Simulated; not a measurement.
# LiBe2P2: relaxing a made-up structure

This structure for LiBe2P2 is made up. Its elements were placed in a known structure type with a cell scaled to their sizes. What cell does the guess relax to, and how far off was it?

Program: an electronic-structure code. Level of theory: DFT, PBE, plane-wave PAW, files of the set soft_1, scalar-relativistic, no spin, cell and ions relaxed at zero pressure; PAW set soft_1, in the first sound run; inputs show where later runs differ. Results are calculated unless marked as measured.

## Step 1: Set-up

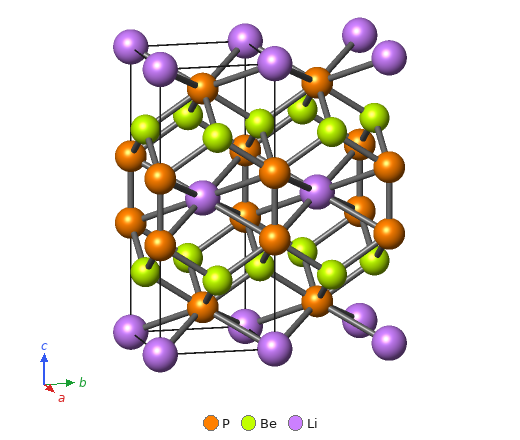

The starting structure, seen slightly off an axis (phosphorus orange, beryllium green, lithium purple). 1×2×1 cells are drawn. This picture shows the conventional cell, with its axes. Some periodic images of atoms are drawn too.

As a file:

```cif
data_structure
_symmetry_space_group_name_H-M 'I4/mmm'
_symmetry_Int_Tables_number 139
_cell_length_a 3.7080
_cell_length_b 3.7080
_cell_length_c 9.1280
_cell_angle_alpha 90.000
_cell_angle_beta 90.000
_cell_angle_gamma 90.000
_cell_volume 125.50
loop_
_atom_site_label
_atom_site_type_symbol
_atom_site_symmetry_multiplicity
_atom_site_Wyckoff_symbol
_atom_site_fract_x
_atom_site_fract_y
_atom_site_fract_z
_atom_site_occupancy
P1 P 4 e 0.50000 0.50000 0.11670 1
Be1 Be 4 d 0.50000 0.00000 0.25000 1
Li1 Li 2 a 0.00000 0.00000 0.00000 1
```

## Step 2: Relaxing cell and atoms

The guess takes its coordinates from another compound and its volume from a rule, so the cell and any free coordinates are relaxed together.

input.yaml reads:

```yaml
crystal:
  lattice:
    - [-1.854, 1.854, 4.564]
    - [1.854, -1.854, 4.564]
    - [1.854, 1.854, -4.564]
  atoms:
    - { symbol: P, position: [0.6167, 0.6167, 0.0] }
    - { symbol: P, position: [0.3833, 0.3833, 0.0] }
    - { symbol: Be, position: [0.25, 0.75, 0.5] }
    - { symbol: Be, position: [0.75, 0.25, 0.5] }
    - { symbol: Li, position: [0.0, 0.0, 0.0] }
kpoints:
  mp_grid: { grid: [10, 10, 10] }
scf:
  occupations: { method: fermi_dirac, width: 0.05 }
hamiltonian:
  xc: pbe
  pseudopotentials: { kind: paw, paw: { folder: soft_1 } }
relax:
  f_tol: 0.015
  max_steps: 70
  cell: {}
output:
  forces: true
  stress: true
```

Command:

```
$ dft run input.yaml --threads 4 --pin off --max-ram 10240MiB --backend cpu --events-out ev --progress --plain --runs-dir out
```

Numbers of over 12 decimals in the logs are rounded to 6 here.

The log of the run:

```text
basis.fft_grid_basis auto: the FFT boxes are laid along the combinations [[1, 0, 1], [0, 1, 1], [0, 0, 1]] of the cell's own vectors, 3.708, 3.708 and 5.264 Å long. The dense box has 25×25×36 points. Along the cell's own vectors, as sized, it would have 36×36×36, 2.07 times as many. Of the 16 symmetry operations that the crystal satisfies within crystal.symmetry.tolerance (time reversal apart; of a slab, those that k [...]
Engine: dft, x86_64-unknown-linux-gnu
Pseudopotentials: kind: paw
Pseudopotential: P, paw, valence charge 5, recommended cutoff 420 eV (normal), soft_1/P.paw
Pseudopotential: Be, paw, valence charge 2, recommended cutoff 420 eV (normal), soft_1/Be.paw
Pseudopotential: Li, paw, valence charge 3, recommended cutoff 420 eV (normal), soft_1/Li.paw
Functional definition: PBE
  parameter kappa = 0.804
  parameter beta = 0.066725
  exchange = pbe_x(kappa = kappa, mu = beta*pi^2/3)
  correlation = pbe_c(beta = beta)
Crystal: 5 atoms, lattice volume = 62.752 Å³
Basis set: ecut = 420 eV, 1243 PW (Γ), FFT grids on a1+a3, a2+a3, a3, exchange–correlation on 50×50×72 points (8 copies of the dense FFT grid, shifted against one another)
Bands: 14, of which v1, the nominal top of the filled ones, is band 9 counted from 1 (8 counted from 0)
Symmetry: 16 space group operations
Space group: I4/mmm (ITA 139), of the structure as read, at distance tolerance 4.0e-5 Å
k-points: 102 of 1000
Non-local potential: P, projectors of the file, l = 0: 2, l = 1: 2, l = 2: 1
Non-local potential: Be, projectors of the file, l = 0: 2, l = 1: 2, l = 2: 1
Non-local potential: Li, projectors of the file, l = 0: 3, l = 1: 2, l = 2: 1
PAW form: soft (Blöchl's): semilocal exchange-correlation on the pseudo side does not see the compensation charge
PAW one-centre angular grid: P, 110 points (default); XC on 64 Gauss nodes
PAW one-centre angular grid: Be, 110 points (default); XC on 64 Gauss nodes
PAW one-centre angular grid: Li, 110 points (default); XC on 96 Gauss nodes
Initial density: superposition of atomic densities (chi_scale 0.1, normalization cell, long waves kept (reshape's long-wave potential 0.00 eV rms))
Initial wavefunctions: pseudopotential atomic-orbital guess
Functional: x = pbe(κ = 0.804, μ = 0.219515), c = pbe(β = 0.066725)
SCF iter   1: F=—  HF=-1902.752146 eV  |F-HF|=—  |Δ(HF+E_count)|=         —  Δρ=3.07e-2  dr2=7.94e-1  ethr=3.10e-3  ⟨swp⟩=7.4  Hψ=10895  notcnv=0
preconditioner: auto → Kerker (q_TF=auto, 2.195 Å⁻¹)  [metal: Δε(μ)=0.021 eV  Ē_g=9.636 eV  σ=0.050 eV  W_gap=0.10  n_scr=10 (ndim 8)  ℏωp=18.2 eV  f_vac=0.000  D(μ)=1.80/eV (n_scr^D=10)]
SCF iter   2: F=—  HF=-1902.600812 eV  |F-HF|=—  |Δ(HF+E_count)|=   1.51e-1  Δρ=1.83e-2  dr2=2.87e-1  ethr=3.10e-3  ⟨swp⟩=1.3  Hψ=2278  notcnv=0  defer=2
SCF iter   3: F=—  HF=-1902.530692 eV  |F-HF|=—  |Δ(HF+E_count)|=   7.01e-2  Δρ=2.53e-3  dr2=7.07e-3  ethr=1.69e-3  ⟨swp⟩=2.7  Hψ=2394  notcnv=0  defer=17
SCF iter   4: F=—  HF=-1902.530007 eV  |F-HF|=—  |Δ(HF+E_count)|=   6.86e-4  Δρ=6.24e-4  dr2=6.14e-4  ethr=4.16e-5  ⟨swp⟩=2.7  Hψ=2517  notcnv=0  defer=18
SCF iter   5: F=—  HF=-1902.529916 eV  |F-HF|=—  |Δ(HF+E_count)|=   9.01e-5  Δρ=2.09e-4  dr2=3.39e-5  ethr=3.61e-6  ⟨swp⟩=2.4  Hψ=2007  notcnv=0  defer=18
SCF iter   6: F=—  HF=-1902.529887 eV  |F-HF|=—  |Δ(HF+E_count)|=   2.96e-5  Δρ=4.71e-5  dr2=1.62e-6  ethr=1.99e-7  ⟨swp⟩=2.5  Hψ=2333  notcnv=0  defer=18
SCF iter   7: F=-1902.529887 eV  HF=-1902.529887 eV  |F-HF|=1.38e-8  |Δ(HF+E_count)|=   5.02e-7  Δρ=1.06e-5  dr2=7.84e-8  ethr=5.88e-10  ⟨swp⟩=3.9  Hψ=5886  notcnv=0
SCF 1 converged in 7 iterations: F = -1902.529887 eV  dr2 = 7.84e-8
  greatest PAW one-centre occupation: 1.000 electrons in one spin orbital (limit 2), on the Li atom at site 4 (counted from 0), in its partial waves of l = 0
relax step   1: F+E_penalty+E_count = -1902.52988732 eV  Δ(F+E_penalty+E_count) = +0.000e0 eV  max|allowed force component| = 2.437e0 eV/Å  Δτ_max = 0.0000 Å  P = +4.129 GPa  Ω = 62.752 Å³  (7 SCF iters, dr2 threshold 1.00e-7 eV, accepted)
Crystal: 5 atoms, lattice volume = 64.413 Å³
Basis set: ecut = 420 eV, 1267 PW (Γ), FFT grids on a1+a3, a2+a3, a3, exchange–correlation on 50×50×72 points (8 copies of the dense FFT grid, shifted against one another)
Initial density: handed on by an earlier stage of this run
Initial wavefunctions: those handed on with the density
iter 1 solved again at ethr=4.51e-5 eV; its pass at ethr=3.10e-3 eV (dr2=7.67e-3 eV) is discarded
SCF iter   1: F=—  HF=-1902.733045 eV  |F-HF|=—  |Δ(HF+E_count)|=         —  Δρ=3.10e-3  dr2=6.85e-3  ethr=4.51e-5  ⟨swp⟩=2.0  Hψ=11981  notcnv=0
preconditioner: auto → Kerker (q_TF=auto, 2.185 Å⁻¹)  [metal: Δε(μ)=0.018 eV  Ē_g=9.471 eV  σ=0.050 eV  W_gap=0.09  n_scr=10 (ndim 8)  ℏωp=17.9 eV  f_vac=0.000  D(μ)=1.58/eV (n_scr^D=10)]
SCF iter   2: F=—  HF=-1902.731778 eV  |F-HF|=—  |Δ(HF+E_count)|=   1.27e-3  Δρ=1.83e-3  dr2=2.19e-3  ethr=4.03e-5  ⟨swp⟩=1.0  Hψ=1432  notcnv=0
SCF iter   3: F=—  HF=-1902.731361 eV  |F-HF|=—  |Δ(HF+E_count)|=   4.17e-4  Δρ=2.42e-4  dr2=5.84e-5  ethr=1.29e-5  ⟨swp⟩=2.4  Hψ=2004  notcnv=0
SCF iter   4: F=—  HF=-1902.731305 eV  |F-HF|=—  |Δ(HF+E_count)|=   5.60e-5  Δρ=7.77e-5  dr2=7.64e-6  ethr=3.43e-7  ⟨swp⟩=2.2  Hψ=2161  notcnv=0
SCF iter   5: F=-1902.731304 eV  HF=-1902.731304 eV  |F-HF|=6.86e-8  |Δ(HF+E_count)|=   1.13e-6  Δρ=2.16e-5  dr2=4.87e-7  ethr=2.94e-9  ⟨swp⟩=4.0  Hψ=5835  notcnv=0
SCF 2 converged in 5 iterations: F = -1902.731304 eV  dr2 = 4.87e-7
  greatest PAW one-centre occupation: 0.999 electrons in one spin orbital (limit 2), on the Li atom at site 4 (counted from 0), in its partial waves of l = 0
relax step   2: F+E_penalty+E_count = -1902.73130352 eV  Δ(F+E_penalty+E_count) = -2.014e-1 eV  max|allowed force component| = 1.235e0 eV/Å  Δτ_max = 0.0441 Å  P = +1.896 GPa  Ω = 64.413 Å³  energy of the carried Pulay correction = -1.283e-4 eV  (5 SCF iters, dr2 threshold 5.00e-7 eV, accepted)
Crystal: 5 atoms, lattice volume = 65.763 Å³
Basis set: ecut = 420 eV, 1277 PW (Γ), FFT grids on a1+a3, a2+a3, a3, exchange–correlation on 50×50×72 points (8 copies of the dense FFT grid, shifted against one another)
iter 1 solved again at ethr=7.01e-5 eV; its pass at ethr=3.10e-3 eV (dr2=1.19e-2 eV) is discarded
SCF iter   1: F=—  HF=-1902.908447 eV  |F-HF|=—  |Δ(HF+E_count)|=         —  Δρ=4.53e-3  dr2=1.31e-2  ethr=7.01e-5  ⟨swp⟩=2.0  Hψ=12182  notcnv=0
preconditioner: auto → Kerker (q_TF=auto, 2.178 Å⁻¹)  [metal: Δε(μ)=0.025 eV  Ē_g=9.355 eV  σ=0.050 eV  W_gap=0.13  n_scr=10 (ndim 8)  ℏωp=17.7 eV  f_vac=0.000  D(μ)=1.59/eV (n_scr^D=10)]
SCF iter   2: F=—  HF=-1902.907236 eV  |F-HF|=—  |Δ(HF+E_count)|=   1.21e-3  Δρ=2.78e-3  dr2=5.27e-3  ethr=7.01e-5  ⟨swp⟩=1.1  Hψ=1440  notcnv=0
SCF iter   3: F=—  HF=-1902.906776 eV  |F-HF|=—  |Δ(HF+E_count)|=   4.60e-4  Δρ=4.14e-4  dr2=1.69e-4  ethr=3.10e-5  ⟨swp⟩=1.5  Hψ=1597  notcnv=0
SCF iter   4: F=—  HF=-1902.906737 eV  |F-HF|=—  |Δ(HF+E_count)|=   3.89e-5  Δρ=9.71e-5  dr2=6.41e-6  ethr=9.92e-7  ⟨swp⟩=2.3  Hψ=2104  notcnv=0
SCF iter   5: F=-1902.906740 eV  HF=-1902.906740 eV  |F-HF|=9.38e-8  |Δ(HF+E_count)|=   3.13e-6  Δρ=1.63e-5  dr2=1.95e-7  ethr=2.94e-9  ⟨swp⟩=3.8  Hψ=5843  notcnv=0
SCF 3 converged in 5 iterations: F = -1902.906740 eV  dr2 = 1.95e-7
relax step   3: F+E_penalty+E_count = -1902.90673982 eV  Δ(F+E_penalty+E_count) = -1.754e-1 eV  max|allowed force component| = 4.818e-1 eV/Å  Δτ_max = 0.0359 Å  P = +1.285 GPa  Ω = 65.763 Å³  energy of the carried Pulay correction = -2.302e-4 eV  (5 SCF iters, dr2 threshold 5.00e-7 eV, accepted)
[... from here on, the SCF cycles and remarks between the steps are left out ...]
relax step   4: F+E_penalty+E_count = -1903.04581612 eV  Δ(F+E_penalty+E_count) = -1.391e-1 eV  max|allowed force component| = 8.811e-2 eV/Å  Δτ_max = 0.0254 Å  P = +1.034 GPa  Ω = 66.785 Å³  energy of the carried Pulay correction = -3.058e-4 eV  (6 SCF iters, dr2 threshold 5.00e-7 eV, accepted)
relax step   5: F+E_penalty+E_count = -1903.09890126 eV  Δ(F+E_penalty+E_count) = -5.309e-2 eV  max|allowed force component| = 8.435e-2 eV/Å  Δτ_max = 0.0141 Å  P = +0.477 GPa  Ω = 67.759 Å³  energy of the carried Pulay correction = -3.769e-4 eV  (6 SCF iters, dr2 threshold 5.00e-7 eV, accepted)
relax step   6: F+E_penalty+E_count = -1903.10329542 eV  Δ(F+E_penalty+E_count) = -4.394e-3 eV  max|allowed force component| = 7.609e-2 eV/Å  Δτ_max = 0.0076 Å  P = +0.205 GPa  Ω = 68.269 Å³  energy of the carried Pulay correction = -4.137e-4 eV  (5 SCF iters, dr2 threshold 5.00e-7 eV, accepted)
relax step   7: F+E_penalty+E_count = -1903.10476105 eV  Δ(F+E_penalty+E_count) = -1.466e-3 eV  max|allowed force component| = 2.488e-2 eV/Å  Δτ_max = 0.0127 Å  P = +0.158 GPa  Ω = 68.756 Å³  energy of the carried Pulay correction = -4.486e-4 eV  (4 SCF iters, dr2 threshold 3.62e-7 eV, accepted)
relax step   8: F+E_penalty+E_count = -1903.10484470 eV  Δ(F+E_penalty+E_count) = -8.365e-5 eV  max|allowed force component| = 1.527e-3 eV/Å  Δτ_max = 0.0005 Å  P = -0.007 GPa  Ω = 68.890 Å³  energy of the carried Pulay correction = -4.580e-4 eV  (4 SCF iters, dr2 threshold 1.19e-7 eV, accepted)
relax step   9: F+E_penalty+E_count = -1903.11001167 eV  Δ(F+E_penalty+E_count) = -5.167e-3 eV  max|allowed force component| = 2.218e-3 eV/Å  Δτ_max = 0.0000 Å  P = +0.090 GPa  Ω = 68.890 Å³  stress off target by 2.44e-1 GPa  SCF on the basis re-selected at this cell (its energy is not comparable with the rows above)  (5 SCF iters)
relax step  10: F+E_penalty+E_count = -1903.11027948 eV  Δ(F+E_penalty+E_count) = -2.678e-4 eV  max|allowed force component| = 2.960e-3 eV/Å  Δτ_max = 0.0031 Å  P = -0.002 GPa  Ω = 69.106 Å³  energy of the carried Pulay correction = -1.406e-5 eV  (4 SCF iters, dr2 threshold 1.49e-7 eV, accepted)
iter 1 solved again at ethr=9.54e-6 eV; its pass at ethr=3.10e-3 eV (dr2=1.62e-3 eV) is discarded
SCF iter   1: F=—  HF=-1903.110293 eV  |F-HF|=—  |Δ(HF+E_count)|=         —  Δρ=1.51e-5  dr2=3.35e-7  ethr=9.54e-6  ⟨swp⟩=3.0  Hψ=13953  notcnv=0
eigensolver tolerance schedule: the retry pair's looser diagonalisation over-reported the residual by 4840.59 of it (diagonalisation noise at an unbounded share of the residual, at the tolerance the schedule requests for it); recorded, not acted on — ethr = c·dr2/N_el stays at c = 1.0e-1
preconditioner: auto → Kerker (q_TF=auto, 2.160 Å⁻¹)  [metal: Δε(μ)=0.012 eV  Ē_g=9.183 eV  σ=0.050 eV  W_gap=0.06  n_scr=10 (ndim 8)  ℏωp=17.3 eV  f_vac=0.000  D(μ)=1.33/eV (n_scr^D=10)]
SCF iter   2: F=—  HF=-1903.110294 eV  |F-HF|=—  |Δ(HF+E_count)|=   1.01e-6  Δρ=6.47e-6  dr2=2.92e-8  ethr=1.97e-9  ⟨swp⟩=3.4  Hψ=2997  notcnv=0
SCF iter   3: F=—  HF=-1903.110294 eV  |F-HF|=—  |Δ(HF+E_count)|=   7.37e-8  Δρ=3.74e-6  dr2=1.46e-8  ethr=1.72e-10  ⟨swp⟩=1.3  Hψ=1470  notcnv=0
SCF iter   4: F=—  HF=-1903.110294 eV  |F-HF|=—  |Δ(HF+E_count)|=   1.89e-8  Δρ=1.16e-6  dr2=1.18e-9  ethr=8.59e-11  ⟨swp⟩=2.5  Hψ=2168  notcnv=0
SCF iter   5: F=—  HF=-1903.110294 eV  |F-HF|=—  |Δ(HF+E_count)|=   2.48e-9  Δρ=4.21e-7  dr2=1.70e-10  ethr=6.92e-12  ⟨swp⟩=1.9  Hψ=1869  notcnv=0
SCF iter   6: F=-1903.110294 eV  HF=-1903.110294 eV  |F-HF|=1.05e-11  |Δ(HF+E_count)|=  1.73e-11  Δρ=1.45e-7  dr2=1.87e-11  ethr=1.00e-12  ⟨swp⟩=5.0  Hψ=4519  notcnv=0
SCF 11 converged in 6 iterations: F = -1903.110294 eV  dr2 = 1.87e-11
relax step  11: F+E_penalty+E_count = -1903.11029422 eV  Δ(F+E_penalty+E_count) = -1.474e-5 eV  max|allowed force component| = 3.047e-3 eV/Å  Δτ_max = 0.0000 Å  P = -0.003 GPa  Ω = 69.106 Å³  stress off target by 2.91e-2 GPa  SCF on the basis re-selected at this cell (its energy is not comparable with the rows above)  (6 SCF iters)
basis re-selected at this cell: Δ(F+E_penalty+E_count) = -1.474e-5 eV, ΔP = -0.001 GPa vs the last step (what re-selecting the basis moved, of the pressure what is left beyond the Pulay correction that the steps carried, after the strain that the cell walked since its last selection, with what the two solves' SCF thresholds leave and, on support functions, any second-order correction that the steps lacked; it is no m [...]
SCF converged after 6 iterations
Free energy (F): -1903.110294 eV
Harris-Foulkes:  -1903.110294 eV  (|F-HF|=1.05e-11)
Internal energy: -1903.099112 eV  (E = F + TS)
E sigma→0 (E₀):  -1903.104703 eV
Entropy (-TS):   -0.011182 eV (-2.236 meV/atom)
Fermi energy:    6.054375 eV
--- Per-component energies (eV) ---
  E_band       = -67.228075
  E_kinetic    = 194.208134
  E_local      = -232.681106  (includes V_loc(G=0)·N_el)
  E_nonlocal   = 53.101865
  E_hartree    = 64.346138
  E_xc         = -195.273620
  E_vxc        = -174.620345  (∫ρ·V_xc dr)
  E_paw        = -1258.211797  (= ΣΔE_a)
  E_vpaw       = -35.929144  (= ΣTr[D̂ρ^β])
  E_aug_tail   = 0.000251  (compensation charges beyond the density's cutoff)
  E_ewald      = -528.588976
  E_smearing   = -0.011182  (= −TS)
  E_closure    = 0.000000  (closes the sum)
  Σ components = -1903.110294   (vs F -1903.110294, Δ=0.00e0)
--- Forces (eV/Å), atoms counted from 1 ---
  atom   1  P     -0.00000000     0.00000000     0.00304723
  atom   2  P     -0.00000000    -0.00000000    -0.00304723
  atom   3  Be    -0.00000000     0.00000000     0.00000000
  atom   4  Be    -0.00000000    -0.00000000     0.00000000
  atom   5  Li    -0.00000000     0.00000000     0.00000000
  max |Σ_I F_I| component: 2.21e-17 eV/Å
--- Stress (GPa, compression-positive) ---
       -0.019172       0.000000       0.000000
        0.000000      -0.019172      -0.000000
        0.000000       0.000000       0.029124
  P = ⅓ Tr σ = -0.0031 GPa (-0.031 kbar)
--- Relaxed structure (9 steps of the walk, 9 accepted, 2 SCFs on fresh bases) ---
  F+E_penalty+E_count = -1903.11029422 eV   max|allowed force component| = 3.047e-3 eV/Å   (the final SCF, on the basis selected at the relaxed cell)
  cell:  # Å, volume = 69.1063 Å³
    - [-1.793249, 1.793249, 5.372501]
    - [1.793249, -1.793249, 5.372501]
    - [1.793249, 1.793249, -5.372501]
  atoms:
    - { symbol: P, position: [0.632295, 0.632295, 0] }
    - { symbol: P, position: [0.367705, 0.367705, 0] }
    - { symbol: Be, position: [0.25, 0.75, 0.5] }
    - { symbol: Be, position: [0.75, 0.25, 0.5] }
    - { symbol: Li, position: [5.511281858383806e-19, 5.511281858383813e-19, 0] }
```

It took 4.8 s on 4 threads of AMD EPYC 9B45 (Zen 5), shared host; peak memory 0.47 GiB.

Step by step:

| step | energy less that of the first step (eV) | largest force component (eV/Å) | pressure (GPa) | volume (Å³) |
| --- | --- | --- | --- | --- |
| 1 | 0.0000 | 2.4366 | 4.13 | 62.75 |
| 2 | -0.2014 | 1.2352 | 1.90 | 64.41 |
| 3 | -0.3769 | 0.4818 | 1.29 | 65.76 |
| 4 | -0.5159 | 0.0881 | 1.03 | 66.78 |
| 5 | -0.5690 | 0.0844 | 0.48 | 67.76 |
| 6 | -0.5734 | 0.0761 | 0.20 | 68.27 |
| 7 | -0.5749 | 0.0249 | 0.16 | 68.76 |
| 8 | -0.5750 | 0.0015 | -0.01 | 68.89 |
| 9* | -0.5801 | 0.0022 | 0.09 | 68.89 |
| 10 | -0.5804 | 0.0030 | 0.00 | 69.11 |
| 11* | -0.5804 | 0.0030 | 0.00 | 69.11 |

Relaxation steps marked * repeat the geometry before them on a plane-wave basis chosen anew for their cell, so energy and pressure can jump there.

The run keeps the 16 symmetry operations that it works with, so distortions that break them were not tested.

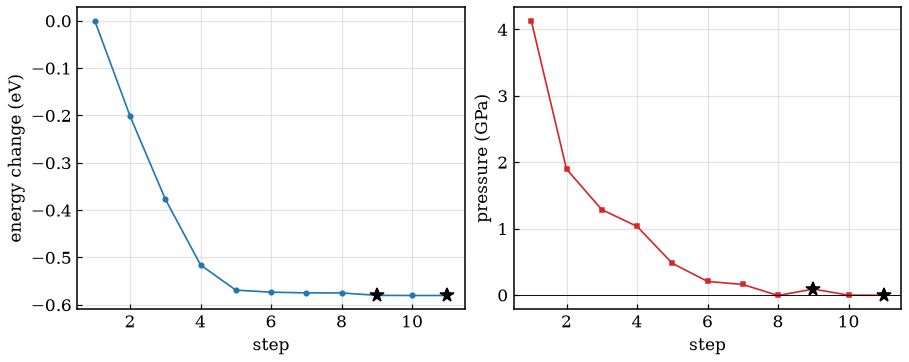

Energy and pressure along the relaxation. Stars mark steps on a basis chosen anew.

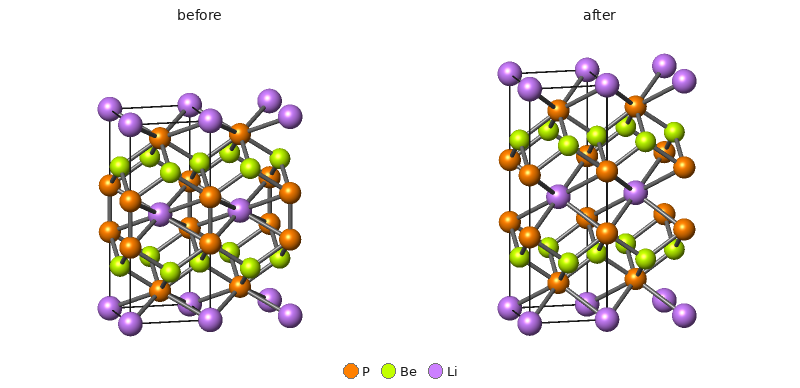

The structure before and after the relaxation, drawn at the same scale.

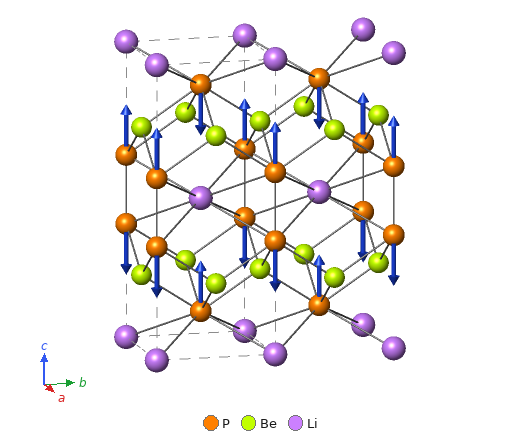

Displacements in the relaxation, exaggerated, measured against the changing cell; the longest in the cell stands for 0.17 Å. 1×2×1 conventional cells are drawn. Some periodic images of atoms are drawn too.

```
     cell as run  before   after   change
           a (Å)   5.264   5.941  +12.9 %
           b (Å)   5.264   5.941  +12.9 %
           c (Å)   5.264   5.941  +12.9 %
           α (°)  138.75  144.86   +4.4 %
           β (°)  138.75  144.86   +4.4 %
           γ (°)   59.75   50.54  -15.4 %
volume (Å³/atom)   12.55   13.82  +10.1 %
```

The atoms that moved most (Å, as changes of fractional coordinates times the final cell):

```
atom     dx     dy      dz  length
  P2  0.000  0.000  -0.168   0.168
  P1  0.000  0.000   0.168   0.168
```

The relaxed structure:

```xyz
5
Lattice="-1.7932 1.7932 5.3725 1.7932 -1.7932 5.3725 1.7932 1.7932 -5.3725" Properties=species:S:1:pos:R:3 pbc="T T T"
P     0.0000    0.0000    6.7940
P     0.0000    0.0000    3.9510
Be    1.7932    0.0000    2.6863
Be    0.0000    1.7932    2.6863
Li    0.0000    0.0000    0.0000
```

This step gave:

| Item | Value |
| --- | --- |
| free energy | -1903.1103 eV |
| energy at zero smearing | -1903.1047 eV |
| smearing term TS | 0.01118 eV |
| Fermi energy | 6.054 eV |
| electrons | 17 |
| symmetry operations | 16 |
| pressure | -0.003073 GPa |

The shortest distance of each pair, which need not be the same contact before and after:

| pair | guess (Å) | relaxed (Å) |
| --- | --- | --- |
| Be–P | 2.218 | 2.194 |
| Be–Be | 2.622 | 2.536 |
| P–P | 2.130 | 2.843 |
| Li–P | 2.830 | 2.907 |
| Be–Li | 2.940 | 3.230 |

The relaxation ends with a largest force component of 0.0030 eV/Å and a pressure of 0.00 GPa.

(Part 1 of 2 ends here.)

[Logs are printed without paths, hosts, clocks, repeated set-up lines and the standing remarks that a program may print on its own settings, such as how far it seeks lower states.]

[Hosts, paths, dates, database ids (printed as entryN), source tags and the programs' standing remarks are cut or masked in the printed files.]
